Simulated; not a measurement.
**What a change does: single-point calculation on Si₂N₂H₆**

System: Si₂N₂H₆ (cyclo-(H2SiNH)2).
Method of run 1: RKS r2SCAN-D4/def2-TZVP.

The geometry comes from this level: PBE-D4/def2-SVP. Text and figures count atoms from 1; the logs count them from 0 in places.

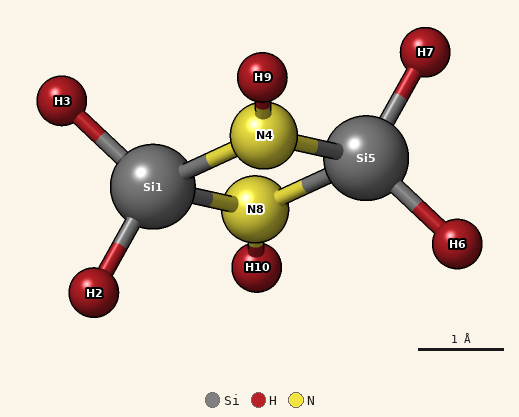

Fig. 1: The structure as given in the input (ball-and-stick view, seen at an oblique angle; atoms are numbered from 1 in the order of the input). Bond lengths as drawn: H–N 1.02 Å, H–Si 1.51 Å and N–Si 1.76 Å.

## Input file, run 1
```yaml
crystal:
  periodic: [false, false, false]
  atoms:
    - {symbol: Si, position_ang: [0.911059, 0.891651, -0.088031]}
    - {symbol: H, position_ang: [0.760421, 2.276362, -0.671049]}
    - {symbol: H, position_ang: [2.343665, 0.761806, 0.371111]}
    - {symbol: N, position_ang: [-0.287601, 0.403348, 1.109155]}
    - {symbol: Si, position_ang: [-0.910940, -0.891751, 0.088058]}
    - {symbol: H, position_ang: [-2.343553, -0.761853, -0.371042]}
    - {symbol: H, position_ang: [-0.760363, -2.276465, 0.671091]}
    - {symbol: N, position_ang: [0.287568, -0.403302, -1.109207]}
    - {symbol: H, position_ang: [-0.265199, 0.480738, 2.125000]}
    - {symbol: H, position_ang: [0.264952, -0.480534, -2.125085]}
basis:
  gaussian: {orbitals: def2-TZVP, initial_orbitals: start.molden}
hamiltonian: {xc: r2scan, dispersion: d4}
scf: {omitted_lower_state_checks: [starts]}
output: {orbitals: {seedname: orbitals}}
```

Launched with:
```bash
dft run in.yaml --threads 2 --pin off --events-out ev --progress --plain --max-ram 4352MiB
```

Hardware: 2 threads of Arm Neoverse V2, 23 GiB of memory available, shared host.

## Output (run 1)
```
Functional definition: r2SCAN
  parameter k0 = 0.174
  parameter k1 = 0.065
  parameter a1 = 4.9479
  exchange = r2scan_x(k0 = k0, k1 = k1, a1 = a1)
  correlation = r2scan_c
these checks for a lower state are left out or cut short: starts
1078 factors; their error is unknown
mean field evaluation 1: about -18833.8673 eV, gradient 6.7e0 eV
mean field evaluation 2: about -18833.8993 eV, gradient 4.1e-2 eV
mean field evaluation 4: about -18833.8819 eV, gradient 6.8e-5 eV
mean field -18833.88189591 eV, -692.1323936109 hartree, gradient 1.4e-5 eV, S^2 0.000000; 0 other end points of the search recorded, 0 dependent functions left out
reference -18833.88190931 eV, -692.1323941033 hartree; 24, 24 occupied and 148, 148 virtual orbitals, 1078 factors
Total energy: -18833.93699295 eV, -692.1344183899 hartree
Checks for a lower state left out: starts
```

Run 2 used a changed input.

## The two runs side by side

| quantity | run 1 | run 2 |
| --- | --- | --- |
| outcome | converged | converged |
| total energy (hartree) | −692.134418 | −691.954662 |
| HOMO (eV) | −6.29 | −2.01 |
| LUMO (eV) | −0.86 | −6.49 |
| basis functions | 172 | 172 |
| ⟨S²⟩ | – | 2.009 |
| wall time (shared host) | 4.4 s | 12 s |

Which change of the input explains these differences?

The change (lines with − go, lines with + come):
```diff
+magnetization: {spin_polarized: true, initial_magnetization: 2}
```

With the same method and basis, run 2 lies 112.8 kcal/mol higher. The HOMO goes from −6.29 to −2.01 eV. The LUMO goes from −0.86 to −6.49 eV. Where the LUMO lies below the HOMO, the two belong to different spins, or the levels aren't filled from the bottom. On the same kind of shared host run 2 took about 2.7 times as long.

## Output (run 2)
```
Functional definition: r2SCAN
  parameter k0 = 0.174
  parameter k1 = 0.065
  parameter a1 = 4.9479
  exchange = r2scan_x(k0 = k0, k1 = k1, a1 = a1)
  correlation = r2scan_c
these checks for a lower state are left out or cut short: starts
1078 factors; their error is unknown
mean field evaluation 1: about -18828.9605 eV, gradient 4.9e0 eV
mean field evaluation 2: about -18829.0089 eV, gradient 7.8e-2 eV
mean field evaluation 4: about -18828.9905 eV, gradient 5.1e-4 eV
mean field evaluation 8: about -18828.9905 eV, gradient 2.1e-5 eV
mean field -18828.99046421 eV, -691.9526368115 hartree, gradient 2.5e-5 eV, S^2 2.009425; 0 other end points of the search recorded, 0 dependent functions left out
reference -18828.99048324 eV, -691.9526375110 hartree; 25, 23 occupied and 147, 149 virtual orbitals, 1078 factors
Total energy: -18829.04556689 eV, -691.9546617976 hartree
Checks for a lower state left out: starts
```
